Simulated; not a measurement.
# Single-point calculation of GdNi

System: GdNi (Cmcm, 4 atoms in the cell).
Method: DFT LDA+U, scalar-relativistic, plane waves, PAW, Ueff = 7 eV on Gd f, spin-polarised.

It belongs to a series of runs on one base structure; here: antiferromagnetic in the cell, signs +-+-. Figures and captions count atoms from 1; the log counts them from 0 in places.

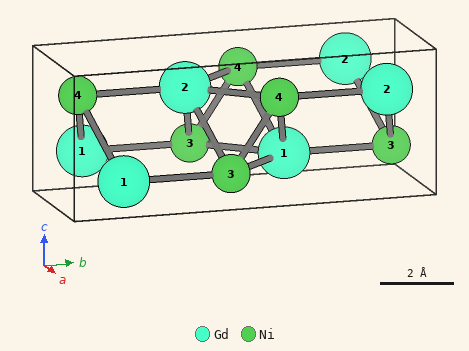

Fig. 1: The structure (ball-and-stick view of the cell 2 times as large as that of the calculation, set on its symmetry axes, seen slightly off an axis; atoms are numbered from 1 in the order of the input). An atom can appear more than once, as a periodic image.

Input file
```yaml
crystal:
  lattice:
    - [1.8939511105, -5.2579062213, 0.0]
    - [1.8939511105, 5.2579062213, 0.0]
    - [0.0, 0.0, 4.1403394449]
  atoms:
    - { symbol: Gd, position: [0.8632314844, 0.1367685156, 0.25], spin: 7.0 }
    - { symbol: Gd, position: [0.1367685156, 0.8632314844, 0.75], spin: -7.0 }
    - { symbol: Ni, position: [0.5668392927, 0.4331607073, 0.25], spin: 0.8 }
    - { symbol: Ni, position: [0.4331607073, 0.5668392927, 0.75], spin: -0.8 }
basis:
  ecutwfc: 420
  ecutrho_ratio: 4
kpoints:
  mp_grid: { grid: [8, 8, 8] }
hamiltonian:
  xc: lda
  hubbard: { sites: [{ species: Gd, l: f, u_eff: 7.0 }] }
scf:
  occupations: { method: gaussian, width: 0.05 }
  lower_state_search: "off"
output:
  forces: true
  stress: true
  eigenvalues: true
  populations: true
  hubbard: { sites: [{ species: Gd, l: f }] }
  write_density: true
  write_potential: true
  elf: true
  volumetric_format: npy
magnetization:
  spin_polarized: true
checkpoint:
  read: start.run
  write: ck
  compress: false
  write_wavefunctions: false
  write_every: 100000
```

Run on 4 threads of Arm Neoverse V2, 24 GiB of memory available, shared host.

Launched with:
```bash
dft run input.yaml --threads 4 --pin off --max-ram 9216MiB --backend cpu --events-out ev --progress --plain --runs-dir out
```

What the program printed
```
Gd: projections on atomic orbitals take those of the free atom [Kr 4d10] 4f7 5s2 5p6 5d1 6s2, of charge +0.00 (hamiltonian.pseudopotentials.projection_atoms); the dataset's partial waves leave at most 2.5e-4 of an orbital's norm unspanned inside its sphere
Ni: projections on atomic orbitals take those of the free atom [Ne] 3s2 3p6 3d8 4s2, of charge +0.00 (hamiltonian.pseudopotentials.projection_atoms); the dataset's partial waves leave at most 1.6e-6 of an orbital's norm unspanned inside its sphere
Engine: dft, aarch64-unknown-linux-gnu
Pseudopotentials: kind: paw
Pseudopotential: Gd, paw, valence charge 18, recommended cutoff 420 eV (normal), Gd.paw
Pseudopotential: Ni, paw, valence charge 18, recommended cutoff 420 eV (normal), Ni.paw
Functional definition: SPW92
  exchange = slater_x
  correlation = pw_c
Crystal: 4 atoms, lattice volume = 82.461 Å³
Basis set: ecut = 420 eV, 1623 PW (Γ)
Bands: 53, of which v1, the nominal top of the filled ones, is band 36 counted from 1 (35 counted from 0)
Symmetry: 4 space group operations
Space group: Amm2 (ITA 38), of the structure as read, at distance tolerance 4.4e-5 Å
Magnetic group: BNS 63.460 (UNI 558), of the structure as read, at distance tolerance 4.4e-5 Å
k-points: 105 of 512 (time reversal used)
Non-local potential: Gd, projectors of the file, l = 0: 3, l = 1: 2, l = 2: 2, l = 3: 3
Non-local potential: Ni, projectors of the file, l = 0: 3, l = 1: 2, l = 2: 3, l = 3: 1
PAW form: soft (Blöchl's): semilocal exchange-correlation on the pseudo side does not see the compensation charge
PAW frozen core: Gd, regenerated for the run's functional, and the local potential with it (the file was generated under x = pbe(κ = 0.804, μ = 0.2195149727645171), c = pbe(β = 0.06672455060314922))
PAW frozen core: Ni, regenerated for the run's functional, and the local potential with it (the file was generated under x = pbe(κ = 0.804, μ = 0.2195149727645171), c = pbe(β = 0.06672455060314922))
PAW one-centre angular grid: Gd, 590 points (default); XC on 64 Gauss nodes
PAW one-centre angular grid: Ni, 590 points (default); XC on 64 Gauss nodes
Initial density: read from a saved state, or passed on in memory by an earlier SCF of this step, an earlier step, the calling program or the single point that the run made first
Stability of the state it starts from, as read at its close in the collinear treatment: not read negative (Ritz values of 1 − χ₀K, real part plus size of imaginary part, from 0.97 to 2.3, by its mixing steps under the symmetry group of the SCF that read it); its run was given moments
Starting moments: Σ|m| = 15.6 μB on 4 of 4 sites; this step starts from the density that it was given
Initial wavefunctions: pseudopotential atomic-orbital guess
Functional: x = slater, c = lda
iter 1 solved again at ethr=4.26e-6 eV; its pass at ethr=3.10e-3 eV (dr2=3.07e-3 eV) is discarded
SCF iter   1: F=—  HF=-29801.484494 eV  |F-HF|=—  |Δ(HF+E_count)|=         —  Δρ=1.12e-3 (↑1.12e-3 ↓1.12e-3)  dr2=2.77e-3  dr2_m=1.12e-4  M=0.000 μB ∫|m|=14.516 μB  β_m=0.30  ethr=4.26e-6  ⟨swp⟩=3.0  Hψ=58716  notcnv=0
preconditioner: auto → Kerker (q_TF=auto, 2.667 Å⁻¹)  [metal: Δε(μ)=0.005 eV  Ē_g=11.546 eV  σ=0.050 eV  W_gap=0.06  n_scr=26 (ndim 8)  ℏωp=29.5 eV  f_vac=0.000  D(μ)=3.91/eV (n_scr^D=38)]
spin=Collinear: Kerker preconditioning applied to the charge; magnetization (m = ρ↑ − ρ↓) channel mixes plain (no charge-response kernel on spin).
SCF iter   2: F=—  HF=-29801.484270 eV  |F-HF|=—  |Δ(HF+E_count)|=   2.25e-4  Δρ=9.32e-4 (↑9.32e-4 ↓9.31e-4)  dr2=1.64e-3  dr2_m=7.09e-5  M=-0.000 μB ∫|m|=14.518 μB  β_m=0.31  ethr=3.84e-6  ⟨swp⟩=1.8  Hψ=11661  notcnv=0
SCF iter   3: F=—  HF=-29801.484141 eV  |F-HF|=—  |Δ(HF+E_count)|=   1.28e-4  Δρ=6.80e-4 (↑6.78e-4 ↓6.80e-4)  dr2=1.20e-3  dr2_m=4.79e-5  M=0.000 μB ∫|m|=14.516 μB  β_m=0.16  ethr=2.27e-6  ⟨swp⟩=2.0  Hψ=12705  notcnv=0
SCF iter   4: F=—  HF=-29801.484000 eV  |F-HF|=—  |Δ(HF+E_count)|=   1.42e-4  Δρ=3.07e-4 (↑3.07e-4 ↓3.05e-4)  dr2=2.35e-4  dr2_m=2.13e-5  M=-0.000 μB ∫|m|=14.517 μB  β_m=0.52  ethr=1.66e-6  ⟨swp⟩=1.0  Hψ=11130  notcnv=0
SCF iter   5: F=—  HF=-29801.483957 eV  |F-HF|=—  |Δ(HF+E_count)|=   4.30e-5  Δρ=1.79e-4 (↑1.63e-4 ↓1.79e-4)  dr2=6.98e-5  dr2_m=5.97e-7  M=0.000 μB ∫|m|=14.519 μB  β_m=0.51  ethr=3.26e-7  ⟨swp⟩=2.0  Hψ=13814  notcnv=0
SCF iter   6: F=—  HF=-29801.483941 eV  |F-HF|=—  |Δ(HF+E_count)|=   1.55e-5  Δρ=1.64e-4 (↑1.64e-4 ↓1.36e-4)  dr2=5.85e-5  dr2_m=1.99e-7  M=-0.000 μB ∫|m|=14.518 μB  β_m=0.35  ethr=9.70e-8  ⟨swp⟩=2.0  Hψ=13214  notcnv=0
SCF iter   7: F=—  HF=-29801.483938 eV  |F-HF|=—  |Δ(HF+E_count)|=   3.67e-6  Δρ=4.66e-5 (↑4.66e-5 ↓3.97e-5)  dr2=4.58e-6  dr2_m=1.47e-7  M=-0.000 μB ∫|m|=14.518 μB  β_m=0.65  ethr=8.12e-8  ⟨swp⟩=1.0  Hψ=11130  notcnv=0
SCF iter   8: F=—  HF=-29801.483938 eV  |F-HF|=—  |Δ(HF+E_count)|=   5.77e-8  Δρ=2.38e-5 (↑1.75e-5 ↓2.38e-5)  dr2=1.05e-6  dr2_m=8.79e-9  M=0.000 μB ∫|m|=14.519 μB  β_m=0.66  ethr=6.37e-9  ⟨swp⟩=2.0  Hψ=12954  notcnv=0
SCF iter   9: F=—  HF=-29801.483937 eV  |F-HF|=—  |Δ(HF+E_count)|=   8.44e-8  Δρ=7.25e-6 (↑7.25e-6 ↓5.50e-6)  dr2=1.32e-7  dr2_m=7.53e-10  M=-0.000 μB ∫|m|=14.519 μB  β_m=0.74  ethr=1.46e-9  ⟨swp⟩=2.0  Hψ=12354  notcnv=0
SCF iter  10: F=-29801.483937 eV  HF=-29801.483937 eV  |F-HF|=3.90e-8  |Δ(HF+E_count)|=   2.48e-9  Δρ=4.18e-6 (↑4.18e-6 ↓3.64e-6)  dr2=4.02e-8  dr2_m=1.02e-10  M=-0.000 μB ∫|m|=14.519 μB  ethr=1.39e-10  ⟨swp⟩=8.2  Hψ=61156  notcnv=0
SCF 1 converged in 10 iterations: F = -29801.483937 eV  dr2 = 4.02e-8
  greatest PAW one-centre occupation: 1.002 electrons in one spin orbital (limit 2), on the Ni atom at site 3 (counted from 0), in its partial waves of l = 1
```

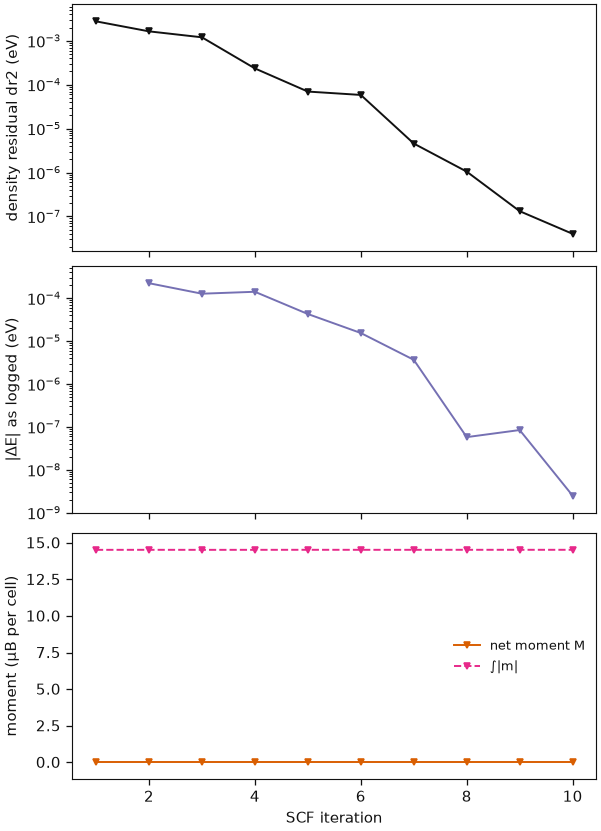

Fig. 2: Convergence of the self-consistent field: density residual dr2, size of the energy change and magnetic moment against the SCF iteration. The residual falls at every step. The net moment stays at 0.0 μB per cell.

```
SCF converged after 10 iterations
Magnetization: -0.0000 μB (36.0000 up, 36.0000 down)
Absolute magnetization: 14.5193 μB (∫|ρ↑−ρ↓|, with the PAW one-centre terms)
Spin contamination: 7.0679 ħ² per cell (⟨S²⟩ above its minimum at these occupations)
Per-site moments (μB) at R_I (Å): [(7.060462816852938, 1.179156091715404), (-7.060463040892177, 1.179156091715404), (0.0131889003935774, 1.0322151797863646), (-0.013189528392996124, 1.0322151797863646)]
Free energy (F): -29801.483937 eV
Harris-Foulkes:  -29801.483937 eV  (|F-HF|=3.90e-8)
Internal energy: -29801.479052 eV  (E = F + TS)
E sigma→0 (E₀):  -29801.481494 eV
Entropy (-TS):   -0.004886 eV (-1.221 meV/atom)
Fermi energy:    14.331798 eV
--- Per-component energies (eV) ---
  E_band       = -729.257294
  E_kinetic    = 1381.901711
  E_local      = -12716.142934  (includes V_loc(G=0)·N_el)
  E_nonlocal   = 1866.049571
  E_hartree    = 5394.507297
  E_xc         = -633.243316
  E_vxc        = -725.708553  (∫ρ·V_xc dr)
  E_hubbard    = 0.166897  (on-site DFT+U / exact-exchange correction)
  E_vhub       = -48.786462  (the Hubbard potential's part of the band-sum identity)
  E_paw        = -15620.131769  (= ΣΔE_a)
  E_vpaw       = -1275.596553  (= ΣTr[D̂ρ^β])
  E_aug_tail   = 0.000879  (compensation charges beyond the density's cutoff)
  E_ewald      = -9478.013695
  E_core_change = 3.426307  (= ΣΔE_core)
  E_smearing   = -0.004886  (= −TS)
  E_closure    = -0.000000  (closes the sum)
  Σ components = -29801.483937   (vs F -29801.483937, Δ=0.00e0)
--- Forces (eV/Å), atoms counted from 1 ---
  atom   1  Gd     0.00000000     0.00241988     0.00000000
  atom   2  Gd     0.00000000    -0.00242696     0.00000000
  atom   3  Ni     0.00000000    -0.03671454     0.00000000
  atom   4  Ni     0.00000000     0.03669519     0.00000000
  max |Σ_I F_I| component: 2.64e-5 eV/Å
--- Stress (GPa, compression-positive) ---
       -6.150542       0.000000       0.000000
        0.000000      -6.117302       0.000000
        0.000000       0.000000      -5.826074
  P = ⅓ Tr σ = -6.0313 GPa (-60.313 kbar)
--- Band table (eV; the first three rows and the last of 210) ---
  k-point 0 ↑: bands = ["-87.7523", "-87.7324", "-48.6270", "-48.5831", "-48.5820", "-48.5591", "-48.5544", "-48.5490", "-30.7271", "-27.7580", "-8.2047", "-8.0968", "-8.0034", "-5.9402", "-5.8640", "-5.7630", "5.9735", "5.9845", "5.9930", "6.0038", "6.0077", "6.0112", "6.0307", "8.1365", "11.1362", "11.4559", "11.6294", "11.8472", "11.9892", "12.4914", "12.9796", "13.0073", "13.0259", "13.1605", "13.2435", "15.3061", "15.4498", "15.5168", "16.3093", "16.4081", "17.1234", "17.5215", "17.8932", "17.9928", "18.0170", "18.0680", "18.0700", "18.2312", "18.3998", "18.5606", "18.7573", "19.6379", "20.1537"]
  k-point 1 ↑: bands = ["-87.7521", "-87.7326", "-48.6261", "-48.5855", "-48.5818", "-48.5593", "-48.5540", "-48.5479", "-30.7266", "-27.7573", "-8.1991", "-8.1121", "-8.0027", "-5.9444", "-5.8888", "-5.7623", "5.9742", "5.9876", "5.9918", "6.0049", "6.0069", "6.0083", "6.0320", "8.3325", "11.1902", "11.4011", "11.7057", "12.0259", "12.0636", "12.4369", "12.7958", "12.9819", "13.0853", "13.1934", "13.3276", "15.0868", "15.3960", "15.5216", "16.0167", "16.3249", "16.8521", "17.4344", "17.9941", "18.0002", "18.0087", "18.0737", "18.0784", "18.2115", "18.4420", "18.8001", "18.8281", "19.5362", "20.3130"]
  k-point 2 ↑: bands = ["-87.7515", "-87.7332", "-48.6235", "-48.5915", "-48.5814", "-48.5598", "-48.5528", "-48.5459", "-30.7252", "-27.7558", "-8.1856", "-8.1488", "-8.0009", "-5.9561", "-5.9463", "-5.7606", "5.9759", "5.9888", "5.9946", "5.9973", "6.0066", "6.0100", "6.0356", "8.8897", "11.2231", "11.4600", "11.9025", "12.1300", "12.3669", "12.3691", "12.4094", "12.9275", "13.2471", "13.3198", "13.4671", "14.4197", "15.2516", "15.4895", "15.5383", "16.0885", "16.4533", "17.4960", "17.9739", "18.0161", "18.0236", "18.0724", "18.0808", "18.1798", "18.3389", "18.9659", "19.3613", "19.5850", "20.6899"]
  k-point 104 ↓: bands = ["-87.7505", "-87.7342", "-48.6172", "-48.6020", "-48.5806", "-48.5605", "-48.5508", "-48.5439", "-30.7230", "-27.7532", "-8.2284", "-8.2021", "-7.9983", "-5.9848", "-5.9369", "-5.7578", "5.9806", "5.9826", "5.9867", "6.0028", "6.0069", "6.0129", "6.0416", "11.0025", "11.0889", "11.7941", "11.8999", "12.1705", "12.1808", "12.2483", "12.2546", "12.7526", "12.7555", "12.9978", "13.0571", "14.1313", "14.1371", "16.1473", "16.1938", "16.5797", "16.8173", "17.5642", "17.8189", "17.9594", "18.0248", "18.0492", "18.0703", "18.1243", "18.1978", "18.3593", "18.6540", "18.8034", "19.9955"]
Occupation matrices written to [file]
--- Löwdin populations: 4 sites ---
  site symbol       q [e]    m [muB]
     0     Gd     18.0616     7.2576
     1     Gd     18.0616    -7.2576
     2     Ni     17.7716     0.0147
     3     Ni     17.7715    -0.0147
  spilling = 0.004636 (of n_electrons = 72.000000)
--- Occupation matrices: 2 shells (run DFT+U table (all-electron-ortho-atomic); ε = 3.32e-5) ---
  Gd0 f_4F: site group C2v (mm2)
  Gd0 f_4F up     Tr n = 6.9966  λ = 0.999 0.999 0.999 1.000 1.000 1.000 1.000  [xz2 0.69 B1(1.00) | 3× xyz 0.33 A1(0.33) | 2× yz2 0.41 A1(0.50) | z3 0.98 B2(1.00)]
  Gd0 f_4F dn     Tr n = 0.0205  λ = 0.002 0.002 0.002 0.003 0.003 0.003 0.004  [yz2 0.67 A1(1.00) | z3 0.76 B2(1.00) | x(x2-3y2) 0.59 B1(1.00) | y(3x2-y2) 0.67 A1(1.00) | 2× xyz 0.50 B1(0.50) | z(x2-y2) 0.76 B2(1.00)]
  Gd1 f_4F: site group C2v (mm2)
  Gd1 f_4F up     Tr n = 0.0205  λ = 0.002 0.002 0.002 0.003 0.003 0.003 0.004  [yz2 0.67 A1(1.00) | z3 0.76 B2(1.00) | x(x2-3y2) 0.59 B1(1.00) | y(3x2-y2) 0.67 A1(1.00) | 2× xyz 0.50 B1(0.50) | z(x2-y2) 0.76 B2(1.00)]
  Gd1 f_4F dn     Tr n = 6.9966  λ = 0.999 0.999 0.999 1.000 1.000 1.000 1.000  [xz2 0.69 B1(1.00) | 3× xyz 0.33 A1(0.33) | 2× yz2 0.41 A1(0.50) | z3 0.98 B2(1.00)]
  Tr n, λ and their labels are of the run-group-symmetrised matrices; stabiliser: 8 of 16 elements of G0×{1,Θ} (closed), max defect 9.0e-8 at τ = 7.0e-6
```

File populations.tsv
```
# site	symbol	l	j	q_up	q_dn
# orbitals = lowdin
# n_electrons = 72.000000
# spilling = 0.004636
# projection_atom_Gd: [Kr 4d10] 4f7 5s2 5p6 5d1 6s2
# projection_atom_Ni: [Ne] 3s2 3p6 3d8 4s2
0	Gd	0_5S	-	0.982922	0.985913
0	Gd	0_6S	-	0.406459	0.376097
0	Gd	1_5P	-	2.987004	2.980752
0	Gd	2_5D	-	1.285557	1.035795
0	Gd	3_4F	-	6.997640	0.023414
1	Gd	0_5S	-	0.985913	0.982922
1	Gd	0_6S	-	0.376097	0.406459
1	Gd	1_5P	-	2.980752	2.987004
1	Gd	2_5D	-	1.035793	1.285556
1	Gd	3_4F	-	0.023414	6.997640
2	Ni	0_3S	-	0.994592	0.994639
2	Ni	0_4S	-	0.428674	0.427443
2	Ni	1_3P	-	2.995737	2.995833
2	Ni	2_3D	-	4.474152	4.460499
3	Ni	0_3S	-	0.994639	0.994592
3	Ni	0_4S	-	0.427442	0.428673
3	Ni	1_3P	-	2.995833	2.995737
3	Ni	2_3D	-	4.460469	4.474122
```

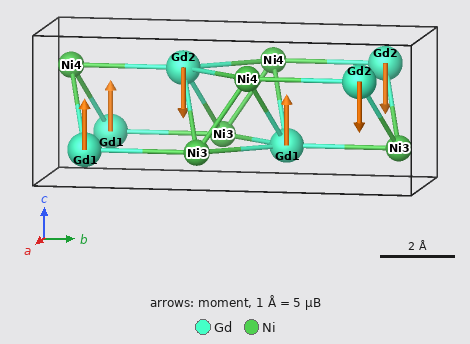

Fig. 3: Magnetic moments of the sites as orange arrows (ball-and-stick view of the cell 2 times as large as that of the calculation, set on its symmetry axes, seen slightly off an axis; atoms are numbered from 1 in the order of the input); small moments hardly show. The run is collinear, so the axis drawn is arbitrary. Site moments: Gd2 (−7.06 μB); Gd1 (7.06 μB). They are counted near the atoms and needn't add up to the moment of the cell.

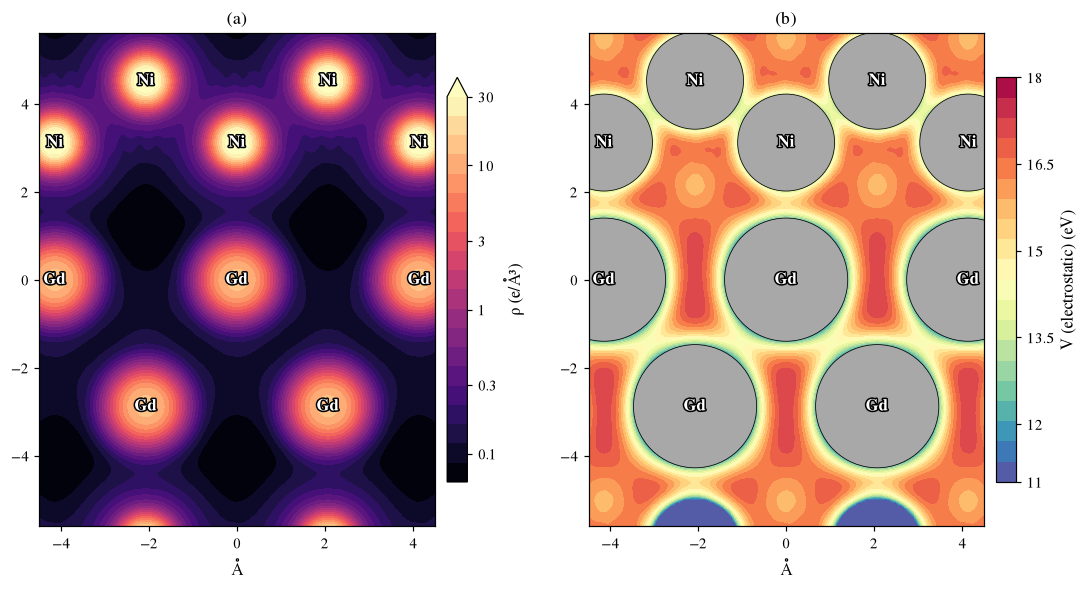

Fig. 4: (a) valence pseudo-density; (b) electrostatic potential (local pseudopotential plus Hartree) felt by an electron on the (010) plane of the conventional cell of the magnetic structure. Grey discs, where drawn, cover atomic cores. Ni–Ni (2.50 Å): ρ at the midpoint is about 0.33 e/Å³. Gd–Ni (3.12 Å): ρ at the midpoint is about 0.17 e/Å³. Away from the nuclei the density in this plane falls to 0.06 e/Å³ at its lowest. Outside the cores the potential energy rises away from the atoms and is highest about 1.9 Å from the nearest atoms; outside the discs it spans about 5 eV, and its zero is arbitrary. Core electrons are frozen (PAW), so the fields are smoothed inside the atomic spheres.

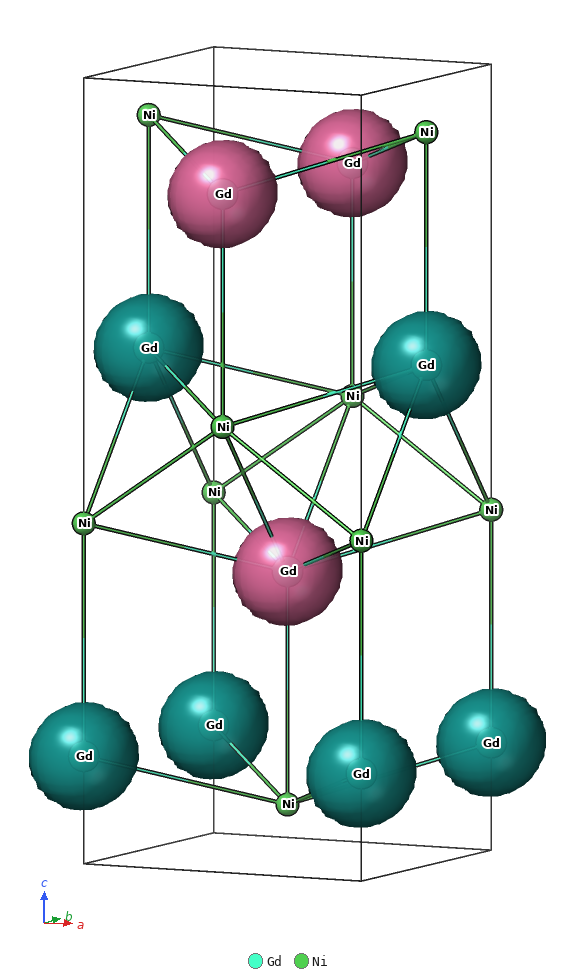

Fig. 5: Isosurfaces of the spin density at +1 (teal) and −1 e/Å³ (pink), seen at an oblique angle. Sticks mark near contacts. The outline is the cell set on symmetry axes of the magnetic structure. The cell of the calculation (4 atoms) carries 0.0 μB net.

Results in brief

| quantity | value |
| --- | --- |
| outcome | converged |
| space group (tolerance 0.01 Å) | Cmcm (63) |
| electrons treated | 72 |
| free energy | −29801.4839 eV |
| Fermi energy | 14.332 eV |
| gap on the k-point mesh | none (metallic) |
| net moment of the cell | 0.00 μB |
| integrated absolute moment | 14.52 μB |
| pressure | −6.03 GPa |
| largest force (length of the vector) | 0.037 eV/Å |
| wall time | 29 s (CPU time 1.9 min) |
| peak memory | 0.98 GiB |

Remarks

DFT+U on an f shell has many self-consistent states, and spin–orbit coupling is left out here. The cell is under a tension of 6.0 GPa at this level, so it is not at its equilibrium volume.
